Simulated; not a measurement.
# AlAs wire along [111], 26 atoms a period, H-terminated: bands along the axis

What gap, if any, does the AlAs wire along [111], 26 atoms a period, H-terminated have, and how many channels would it open?

Calculated with an electronic-structure code; DFT PBE, plane waves, PAW; relaxation of a wire's period; PAW set soft_1, in the first sound run; inputs show where later runs differ.

### 1. Starting point

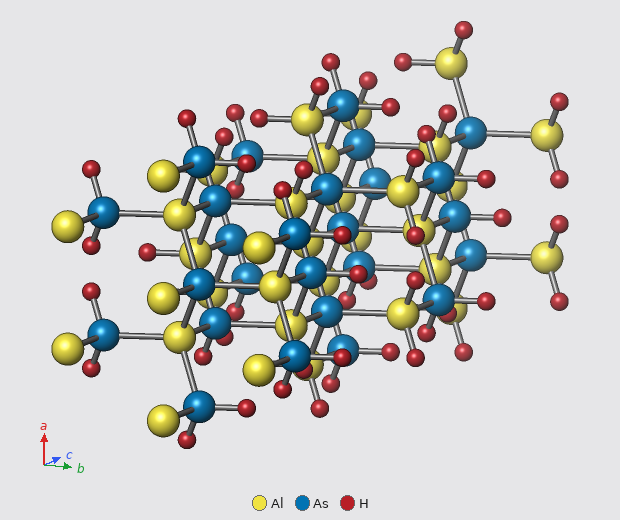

The starting structure, seen at a slant to the c axis (aluminium yellow, arsenic blue, hydrogen red). 1×1×2 cells are drawn. Some periodic images of atoms are drawn too.

The cell holds 56 atoms: 13 Al, 13 As and 30 H. Its edges and angles: a = 17.467 Å, b = 16.759 Å, c = 9.925 Å, α = 90.0°, β = 90.0°, γ = 90.0°. Vacuum lies along a and b. The structure's axis is c.

### 2. Relaxation of atoms and period

Band widths follow the bond lengths, so the wire is relaxed first. The atoms and the third cell vector are free; the box across stays fixed as vacuum. A Fermi-Dirac smearing is set since the result may be a metal. The pressure printed is a third of the stress's trace over the whole box, vacuum included; only the stress along the axis is relaxed.

Contents of input.yaml:

```yaml
crystal:
  lattice:
    - [17.467, 0.0, 0.0]
    - [0.0, 16.759, 0.0]
    - [0.0, 0.0, 9.9246511274]
  atoms:
    - { symbol: Al, position: [0.268042574, 0.50057308, 0.0] }
    - { symbol: Al, position: [0.384024764, 0.709946793, 0.0] }
    - { symbol: Al, position: [0.500006955, 0.50057308, 0.0] }
    - { symbol: Al, position: [0.615989146, 0.709946793, 0.0] }
    - { symbol: As, position: [0.268042574, 0.50057308, 0.25] }
    - { symbol: As, position: [0.384024764, 0.291199367, 0.25] }
    - { symbol: As, position: [0.384024764, 0.709946793, 0.25] }
    - { symbol: As, position: [0.500006955, 0.50057308, 0.25] }
    - { symbol: As, position: [0.615989146, 0.291199367, 0.25] }
    - { symbol: As, position: [0.615989146, 0.709946793, 0.25] }
    - { symbol: As, position: [0.731971337, 0.50057308, 0.25] }
    - { symbol: H, position: [0.195587676, 0.456973999, 0.302058925] }
    - { symbol: H, position: [0.268042574, 0.587771243, 0.302058925] }
    - { symbol: H, position: [0.311569867, 0.247600286, 0.302058925] }
    - { symbol: H, position: [0.311569867, 0.666347712, 0.302058925] }
    - { symbol: H, position: [0.384024764, 0.797144956, 0.302058925] }
    - { symbol: H, position: [0.456479662, 0.247600286, 0.302058925] }
    - { symbol: H, position: [0.543534248, 0.247600286, 0.302058925] }
    - { symbol: H, position: [0.615989146, 0.797144956, 0.302058925] }
    - { symbol: H, position: [0.688444044, 0.247600286, 0.302058925] }
    - { symbol: H, position: [0.688444044, 0.666347712, 0.302058925] }
    - { symbol: H, position: [0.731971337, 0.587771243, 0.302058925] }
    - { symbol: H, position: [0.804426235, 0.456973999, 0.302058925] }
    - { symbol: Al, position: [0.384024764, 0.430781843, 0.333333333] }
    - { symbol: Al, position: [0.500006955, 0.640155556, 0.333333333] }
    - { symbol: Al, position: [0.615989146, 0.430781843, 0.333333333] }
    - { symbol: As, position: [0.384024764, 0.430781843, 0.583333333] }
    - { symbol: As, position: [0.500006955, 0.640155556, 0.583333333] }
    - { symbol: As, position: [0.615989146, 0.430781843, 0.583333333] }
    - { symbol: H, position: [0.310634965, 0.614525968, 0.613936014] }
    - { symbol: H, position: [0.500006955, 0.272667304, 0.613936014] }
    - { symbol: H, position: [0.689378946, 0.614525968, 0.613936014] }
    - { symbol: H, position: [0.311569867, 0.387182761, 0.635392258] }
    - { symbol: H, position: [0.500006955, 0.727353719, 0.635392258] }
    - { symbol: H, position: [0.688444044, 0.387182761, 0.635392258] }
    - { symbol: Al, position: [0.384024764, 0.570364318, 0.666666667] }
    - { symbol: Al, position: [0.500006955, 0.360990605, 0.666666667] }
    - { symbol: Al, position: [0.615989146, 0.570364318, 0.666666667] }
    - { symbol: As, position: [0.384024764, 0.570364318, 0.916666667] }
    - { symbol: As, position: [0.500006955, 0.360990605, 0.916666667] }
    - { symbol: As, position: [0.615989146, 0.570364318, 0.916666667] }
    - { symbol: H, position: [0.194652774, 0.544734731, 0.947269347] }
    - { symbol: H, position: [0.268042574, 0.41224978, 0.947269347] }
    - { symbol: H, position: [0.310634965, 0.335361018, 0.947269347] }
    - { symbol: H, position: [0.310634965, 0.754108444, 0.947269347] }
    - { symbol: H, position: [0.384024764, 0.202876067, 0.947269347] }
    - { symbol: H, position: [0.457414564, 0.754108444, 0.947269347] }
    - { symbol: H, position: [0.542599346, 0.754108444, 0.947269347] }
    - { symbol: H, position: [0.615989146, 0.202876067, 0.947269347] }
    - { symbol: H, position: [0.689378946, 0.335361018, 0.947269347] }
    - { symbol: H, position: [0.689378946, 0.754108444, 0.947269347] }
    - { symbol: H, position: [0.731971337, 0.41224978, 0.947269347] }
    - { symbol: H, position: [0.805361137, 0.544734731, 0.947269347] }
    - { symbol: Al, position: [0.384024764, 0.291199367, 0.0] }
    - { symbol: Al, position: [0.615989146, 0.291199367, 0.0] }
    - { symbol: Al, position: [0.731971337, 0.50057308, 0.0] }
kpoints:
  mp_grid: { grid: [1, 1, 9] }
scf:
  occupations: { method: fermi_dirac, width: 0.05 }
hamiltonian:
  xc: pbe
  pseudopotentials: { kind: paw, paw: { folder: soft_1 } }
relax:
  cell: { fix: [a, b, alpha, beta, gamma] }
  max_steps: 45
  f_tol: 0.03
```

Launch:

```bash
$ dft run input.yaml --threads 4 --pin off --max-ram 16384MiB --backend cpu --events-out ev --progress --plain --runs-dir out
```

Numbers of over 12 decimals in the logs are rounded to 6 here.

The program printed:

```text
Engine: dft, aarch64-unknown-linux-gnu
Pseudopotentials: kind: paw
Pseudopotential: Al, paw, valence charge 3, recommended cutoff 420 eV (normal), soft_1/Al.paw
Pseudopotential: As, paw, valence charge 15, recommended cutoff 420 eV (normal), soft_1/As.paw
Pseudopotential: H, paw, valence charge 1, recommended cutoff 420 eV (normal), soft_1/H.paw
Functional definition: PBE
  parameter kappa = 0.804
  parameter beta = 0.066725
  exchange = pbe_x(kappa = kappa, mu = beta*pi^2/3)
  correlation = pbe_c(beta = beta)
Crystal: 56 atoms, lattice volume = 2905.238 Å³
Basis set: ecut = 420 eV, 56867 PW (Γ), exchange–correlation on 240×240×144 points (8 copies of the dense FFT grid, shifted against one another)
Bands: 188, of which v1, the nominal top of the filled ones, is band 132 counted from 1 (131 counted from 0)
Symmetry: 2 space group operations
Space group: Pm (ITA 6), of the structure as read, at distance tolerance 1.4e-4 Å
k-points: 5 of 9 (time reversal used)
Non-local potential: Al, projectors of the file, l = 0: 2, l = 1: 2, l = 2: 1
Non-local potential: As, projectors of the file, l = 0: 2, l = 1: 2, l = 2: 3, l = 3: 1
Non-local potential: H, projectors of the file, l = 0: 2, l = 1: 1
PAW form: soft (Blöchl's): semilocal exchange-correlation on the pseudo side does not see the compensation charge
PAW one-centre angular grid: Al, 110 points (default); XC on 64 Gauss nodes
PAW one-centre angular grid: As, 590 points (default); XC on 64 Gauss nodes
PAW one-centre angular grid: H, 110 points (default); XC on 64 Gauss nodes
Initial density: superposition of atomic densities (neutral atoms: chi_scale 0, normalization atom)
Initial wavefunctions: pseudopotential atomic-orbital guess
Functional: x = pbe(κ = 0.804, μ = 0.219515), c = pbe(β = 0.066725)
SCF iter   1: F=—  HF=-70604.282386 eV  |F-HF|=—  |Δ(HF+E_count)|=         —  Δρ=3.49e-2  dr2=4.11e1  ethr=3.10e-3  ⟨swp⟩=7.0  Hψ=4369  notcnv=0  defer=58
preconditioner: auto → Resta (q_TF=auto, 1.829 Å⁻¹)  ε∞=1.7  [insulator: Δε(μ)=3.126 eV  Ē_g=9.708 eV  σ=0.050 eV  W_gap=1.00  n_scr=294 (ndim 8)  ℏωp=8.0 eV  f_vac=0.610  D(μ)=0.00/eV (n_scr^D=0)  ε∞_Penn≈1.7  vacuum switching on, ρ_ref=6.8e-3 e/Å³]
SCF iter   2: F=—  HF=-70592.138395 eV  |F-HF|=—  |Δ(HF+E_count)|=    1.21e1  Δρ=1.41e-2  dr2=6.62e0  ethr=3.10e-3  ⟨swp⟩=3.0  Hψ=1404  notcnv=0  defer=250
SCF iter   3: F=—  HF=-70590.366183 eV  |F-HF|=—  |Δ(HF+E_count)|=    1.77e0  Δρ=3.41e-3  dr2=8.78e-1  ethr=2.51e-3  ⟨swp⟩=3.0  Hψ=1343  notcnv=0  defer=236
SCF iter   4: F=—  HF=-70590.214040 eV  |F-HF|=—  |Δ(HF+E_count)|=   1.52e-1  Δρ=1.27e-3  dr2=6.39e-2  ethr=3.33e-4  ⟨swp⟩=4.0  Hψ=1108  notcnv=0  defer=236
SCF iter   5: F=—  HF=-70590.219456 eV  |F-HF|=—  |Δ(HF+E_count)|=   5.42e-3  Δρ=4.13e-4  dr2=8.39e-3  ethr=2.42e-5  ⟨swp⟩=3.8  Hψ=1680  notcnv=0  defer=228
SCF iter   6: F=—  HF=-70590.219603 eV  |F-HF|=—  |Δ(HF+E_count)|=   1.47e-4  Δρ=1.56e-4  dr2=8.44e-4  ethr=3.18e-6  ⟨swp⟩=2.0  Hψ=1222  notcnv=0  defer=228
SCF iter   7: F=—  HF=-70590.220120 eV  |F-HF|=—  |Δ(HF+E_count)|=   5.17e-4  Δρ=5.00e-5  dr2=1.46e-4  ethr=3.20e-7  ⟨swp⟩=2.0  Hψ=1222  notcnv=0  defer=228
SCF iter   8: F=—  HF=-70590.220159 eV  |F-HF|=—  |Δ(HF+E_count)|=   3.96e-5  Δρ=1.62e-5  dr2=1.15e-5  ethr=5.53e-8  ⟨swp⟩=2.0  Hψ=1017  notcnv=0  defer=228
SCF iter   9: F=—  HF=-70590.220244 eV  |F-HF|=—  |Δ(HF+E_count)|=   8.49e-5  Δρ=5.56e-6  dr2=1.28e-6  ethr=4.37e-9  ⟨swp⟩=2.0  Hψ=1312  notcnv=0  defer=228
SCF iter  10: F=—  HF=-70590.220246 eV  |F-HF|=—  |Δ(HF+E_count)|=   1.99e-6  Δρ=2.25e-6  dr2=4.14e-7  ethr=4.84e-10  ⟨swp⟩=2.0  Hψ=1187  notcnv=0  defer=228
SCF iter  11: F=-70590.220246 eV  HF=-70590.220246 eV  |F-HF|=1.14e-8  |Δ(HF+E_count)|=   7.79e-8  Δρ=8.66e-7  dr2=4.12e-8  ethr=3.79e-11  ⟨swp⟩=3.0  Hψ=2941  notcnv=0
SCF 1 converged in 11 iterations: F = -70590.220246 eV  dr2 = 4.12e-8
  greatest PAW one-centre occupation: 0.999 electrons in one spin orbital (limit 2), on the As atom at site 9 (counted from 0), in its partial waves of l = 2
relax step   1: F+E_penalty+E_count = -70590.22024643 eV  Δ(F+E_penalty+E_count) = +0.000e0 eV  max|allowed force component| = 1.075e0 eV/Å  Δτ_max = 0.0000 Å  P = +0.383 GPa  Ω = 2905.238 Å³  fix = [a, b, alpha, beta, gamma]  reactions: a +0.425, b +0.427 GPa; alpha -0.001 GPa/rad  (11 SCF iters, dr2 threshold 1.00e-7 eV, accepted)
Crystal: 56 atoms, lattice volume = 2915.683 Å³
Basis set: ecut = 420 eV, 57015 PW (Γ), exchange–correlation on 240×240×144 points (8 copies of the dense FFT grid, shifted against one another)
Initial density: handed on by an earlier stage of this run
Initial wavefunctions: those handed on with the density
iter 1 solved again at ethr=6.48e-4 eV; its pass at ethr=3.10e-3 eV (dr2=1.71e0 eV) is discarded
SCF iter   1: F=—  HF=-70593.647091 eV  |F-HF|=—  |Δ(HF+E_count)|=         —  Δρ=7.56e-3  dr2=1.73e0  ethr=6.48e-4  ⟨swp⟩=4.8  Hψ=4616  notcnv=0
preconditioner: auto → Resta (q_TF=auto, 1.828 Å⁻¹)  ε∞=1.8  [insulator: Δε(μ)=1.870 eV  Ē_g=9.093 eV  σ=0.050 eV  W_gap=1.00  n_scr=294 (ndim 8)  ℏωp=8.0 eV  f_vac=0.647  D(μ)=0.00/eV (n_scr^D=0)  ε∞_Penn≈1.8  vacuum switching on, ρ_ref=6.0e-3 e/Å³]
SCF iter   2: F=—  HF=-70593.234331 eV  |F-HF|=—  |Δ(HF+E_count)|=   4.13e-1  Δρ=3.57e-3  dr2=2.99e-1  ethr=6.48e-4  ⟨swp⟩=4.4  Hψ=1764  notcnv=0
SCF iter   3: F=—  HF=-70593.193937 eV  |F-HF|=—  |Δ(HF+E_count)|=   4.04e-2  Δρ=8.86e-4  dr2=4.98e-2  ethr=1.13e-4  ⟨swp⟩=3.0  Hψ=1408  notcnv=0  defer=236
SCF iter   4: F=—  HF=-70593.185755 eV  |F-HF|=—  |Δ(HF+E_count)|=   8.18e-3  Δρ=2.57e-4  dr2=2.63e-3  ethr=1.89e-5  ⟨swp⟩=2.2  Hψ=1015  notcnv=0  defer=236
SCF iter   5: F=—  HF=-70593.185746 eV  |F-HF|=—  |Δ(HF+E_count)|=   8.87e-6  Δρ=8.07e-5  dr2=2.62e-4  ethr=9.95e-7  ⟨swp⟩=2.0  Hψ=1350  notcnv=0  defer=236
SCF iter   6: F=—  HF=-70593.185804 eV  |F-HF|=—  |Δ(HF+E_count)|=   5.84e-5  Δρ=2.37e-5  dr2=4.10e-5  ethr=9.94e-8  ⟨swp⟩=2.0  Hψ=1114  notcnv=0  defer=236
SCF iter   7: F=-70593.185810 eV  HF=-70593.185809 eV  |F-HF|=7.19e-7  |Δ(HF+E_count)|=   5.10e-6  Δρ=8.48e-6  dr2=3.55e-6  ethr=2.12e-9  ⟨swp⟩=3.0  Hψ=2929  notcnv=0
SCF 2 converged in 7 iterations: F = -70593.185810 eV  dr2 = 3.55e-6
  greatest PAW one-centre occupation: 0.999 electrons in one spin orbital (limit 2), on the As atom at site 10 (counted from 0), in its partial waves of l = 2
[...]
Internal energy: -70594.559375 eV  (E = F + TS)
E sigma→0 (E₀):  -70594.559375 eV
Fermi energy:    -1.854028 eV
--- Per-component energies (eV) ---
  E_band       = -5876.097945
  E_kinetic    = 1937.191484
  E_local      = -101977.604002  (includes V_loc(G=0)·N_el)
  E_nonlocal   = -4957.605004
  E_hartree    = 51156.367964
  E_xc         = -1654.235682
  E_vxc        = -1656.859643  (∫ρ·V_xc dr)
  E_paw        = -32299.434496  (= ΣΔE_a)
  E_vpaw       = -1533.930705  (= ΣTr[D̂ρ^β])
  E_aug_tail   = -0.028272  (compensation charges beyond the density's cutoff)
  E_ewald      = 17200.788634
  E_smearing   = -0.000000  (= −TS)
  E_closure    = 0.000000  (closes the sum)
  Σ components = -70594.559375   (vs F -70594.559375, Δ=0.00e0)
--- Forces (eV/Å), atoms counted from 1 ---
  atom   1  Al    -0.00472424     0.00356568    -0.01276787
  atom   2  Al    -0.00582985     0.00242451    -0.01283996
  atom   3  Al    -0.00000000    -0.00014059     0.00781321
  atom   4  Al     0.00582985     0.00242451    -0.01283996
  atom   5  As    -0.00600722    -0.00834872     0.02584557
  atom   6  As    -0.01025243    -0.00071066     0.02750796
  atom   7  As     0.00421117     0.00991269     0.02667043
  atom   8  As     0.00000000     0.00001412    -0.00069146
  atom   9  As     0.01025243    -0.00071066     0.02750796
  atom  10  As    -0.00421117     0.00991269     0.02667043
  atom  11  As     0.00600722    -0.00834872     0.02584557
  atom  12  H      0.01117468     0.00945120    -0.00812173
  atom  13  H     -0.00823764    -0.00303597    -0.00779736
  atom  14  H      0.01369064     0.00523467    -0.00854276
  atom  15  H     -0.00083296     0.00896259    -0.00813874
  atom  16  H     -0.00247262    -0.01494247    -0.00856157
  atom  17  H     -0.00722521    -0.00516731    -0.00834909
  atom  18  H      0.00722521    -0.00516731    -0.00834909
  atom  19  H      0.00247262    -0.01494247    -0.00856157
  atom  20  H     -0.01369064     0.00523467    -0.00854276
  atom  21  H      0.00083296     0.00896259    -0.00813874
  atom  22  H      0.00823764    -0.00303597    -0.00779736
  atom  23  H     -0.01117468     0.00945120    -0.00812173
  atom  24  Al     0.01085111     0.00685500    -0.02154299
  atom  25  Al    -0.00000000    -0.01273003    -0.02136408
  atom  26  Al    -0.01085111     0.00685500    -0.02154299
  atom  27  As    -0.01154255    -0.00677145    -0.00113065
  atom  28  As     0.00000000     0.01365969    -0.00068731
  atom  29  As     0.01154255    -0.00677145    -0.00113065
  atom  30  H      0.00385919    -0.00222865    -0.00165210
  atom  31  H      0.00000000     0.00458654    -0.00154751
  atom  32  H     -0.00385919    -0.00222865    -0.00165210
  atom  33  H      0.00523372     0.00270338    -0.00297353
  atom  34  H     -0.00000000    -0.00599575    -0.00322633
  atom  35  H     -0.00523372     0.00270338    -0.00297353
  atom  36  Al    -0.00784487     0.00445212     0.00579480
  atom  37  Al    -0.00000000    -0.00949398     0.00607170
  atom  38  Al     0.00784487     0.00445212     0.00579480
  atom  39  As     0.01703546    -0.00955981     0.00257818
  atom  40  As     0.00000000     0.01944995     0.00252601
[...]
atom  45  H      0.00333000     0.00359594     0.00201002
  atom  46  H     -0.00477514     0.00144543     0.00183370
  atom  47  H     -0.00561953    -0.00268155     0.00867546
  atom  48  H      0.00561953    -0.00268155     0.00867546
  atom  49  H      0.00477514     0.00144543     0.00183370
  atom  50  H     -0.00569419    -0.00373167     0.00924090
  atom  51  H     -0.00333000     0.00359594     0.00201002
  atom  52  H      0.00042134     0.00583745     0.00888633
  atom  53  H      0.00176714    -0.00458809     0.00199489
  atom  54  Al     0.00069472    -0.00734401    -0.01307542
  atom  55  Al    -0.00069472    -0.00734401    -0.01307542
  atom  56  Al     0.00472424     0.00356568    -0.01276787
  max |Σ_I F_I| component: 1.68e-5 eV/Å
--- Stress (GPa, compression-positive) ---
       -0.000937      -0.000000       0.000000
       -0.000000      -0.001876       0.000650
        0.000000       0.000649      -0.009217
  P = ⅓ Tr σ = -0.0040 GPa (-0.040 kbar)
--- Relaxed structure (8 steps of the walk, 7 accepted, 1 SCFs on fresh bases) ---
  F+E_penalty+E_count = -70594.55937465 eV   max|allowed force component| = 2.751e-2 eV/Å   (the final SCF, on the basis selected at the relaxed cell)
  cell:  # Å, volume = 2889.1390 Å³
    - [17.467, 0, 0]
    - [0, 16.759, 0]
    - [0, 0, 9.869656]
  atoms:
    - { symbol: Al, position: [0.251279, 0.516545, -0.018811] }
    - { symbol: Al, position: [0.362283, 0.717030, -0.019013] }
    - { symbol: Al, position: [0.5, 0.500547, -0.00564384] }
    - { symbol: Al, position: [0.637717, 0.717030, -0.019013] }
    - { symbol: As, position: [0.268505, 0.492518, 0.237694] }
    - { symbol: As, position: [0.377253, 0.295976, 0.237306] }
    - { symbol: As, position: [0.391145, 0.713777, 0.237390] }
    - { symbol: As, position: [0.5, 0.500677, 0.250122] }
    - { symbol: As, position: [0.622747, 0.295976, 0.237306] }
    - { symbol: As, position: [0.608855, 0.713777, 0.237390] }
    - { symbol: As, position: [0.731495, 0.492518, 0.237694] }
    - { symbol: H, position: [0.203516, 0.443582, 0.297917] }
    - { symbol: H, position: [0.254372, 0.566942, 0.321741] }
    - { symbol: H, position: [0.304159, 0.261661, 0.297578] }
    - { symbol: H, position: [0.322220, 0.689424, 0.321490] }
    - { symbol: H, position: [0.399335, 0.796968, 0.297321] }
    - { symbol: H, position: [0.432091, 0.245997, 0.321237] }
    - { symbol: H, position: [0.567909, 0.245997, 0.321237] }
    - { symbol: H, position: [0.600665, 0.796968, 0.297321] }
    - { symbol: H, position: [0.695841, 0.261661, 0.297578] }
    - { symbol: H, position: [0.677780, 0.689424, 0.321490] }
    - { symbol: H, position: [0.745628, 0.566942, 0.321741] }
    - { symbol: H, position: [0.796484, 0.443582, 0.297917] }
    - { symbol: Al, position: [0.385165, 0.431639, 0.341276] }
    - { symbol: Al, position: [0.5, 0.638933, 0.341217] }
    - { symbol: Al, position: [0.614835, 0.431639, 0.341276] }
    - { symbol: As, position: [0.390939, 0.434912, 0.590272] }
    - { symbol: As, position: [0.5, 0.631864, 0.590249] }
    - { symbol: As, position: [0.609061, 0.434912, 0.590272] }
    - { symbol: H, position: [0.304763, 0.617940, 0.609940] }
    - { symbol: H, position: [0.5, 0.265545, 0.609954] }
    - { symbol: H, position: [0.695237, 0.617940, 0.609940] }
    - { symbol: H, position: [0.318783, 0.391505, 0.635019] }
    - { symbol: H, position: [0.5, 0.718648, 0.635254] }
    - { symbol: H, position: [0.681217, 0.391505, 0.635019] }
    - { symbol: Al, position: [0.376733, 0.574755, 0.677952] }
    - { symbol: Al, position: [0.5, 0.352151, 0.677851] }
    - { symbol: Al, position: [0.623267, 0.574755, 0.677952] }
    - { symbol: As, position: [0.380894, 0.572144, 0.926934] }
    - { symbol: As, position: [0.5, 0.357169, 0.926866] }
    - { symbol: As, position: [0.619106, 0.572144, 0.926934] }
    - { symbol: H, position: [0.189173, 0.585908, 0.971327] }
    - { symbol: H, position: [0.237206, 0.428643, 0.925015] }
    - { symbol: H, position: [0.309057, 0.298682, 0.923624] }
    - { symbol: H, position: [0.273514, 0.738163, 0.971570] }
    - { symbol: H, position: [0.415780, 0.177162, 0.972303] }
    - { symbol: H, position: [0.428149, 0.773486, 0.923907] }
    - { symbol: H, position: [0.571851, 0.773486, 0.923907] }
    - { symbol: H, position: [0.584220, 0.177162, 0.972303] }
    - { symbol: H, position: [0.690943, 0.298682, 0.923624] }
    - { symbol: H, position: [0.726486, 0.738163, 0.971570] }
    - { symbol: H, position: [0.762794, 0.428643, 0.925015] }
    - { symbol: H, position: [0.810827, 0.585908, 0.971327] }
    - { symbol: Al, position: [0.389017, 0.267921, -0.018959] }
    - { symbol: Al, position: [0.610983, 0.267921, -0.018959] }
    - { symbol: Al, position: [0.748721, 0.516545, -0.018811] }
[key lines of the parts left out:]
SCF converged after 4 iterations
Free energy (F): -70594.559375 eV
```

The job ended after 14 min (4 threads of Arm Neoverse V1, shared host; peak memory 8.9 GiB; 54 min of CPU time).

[end of part 1 of 2]

[Logs are printed without paths, hosts, clocks, repeated set-up lines and the standing remarks that a program may print on its own settings, such as how far it seeks lower states.]

[Hosts, paths, dates, database ids (printed as entryN), source tags and the programs' standing remarks are cut or masked in the printed files.]
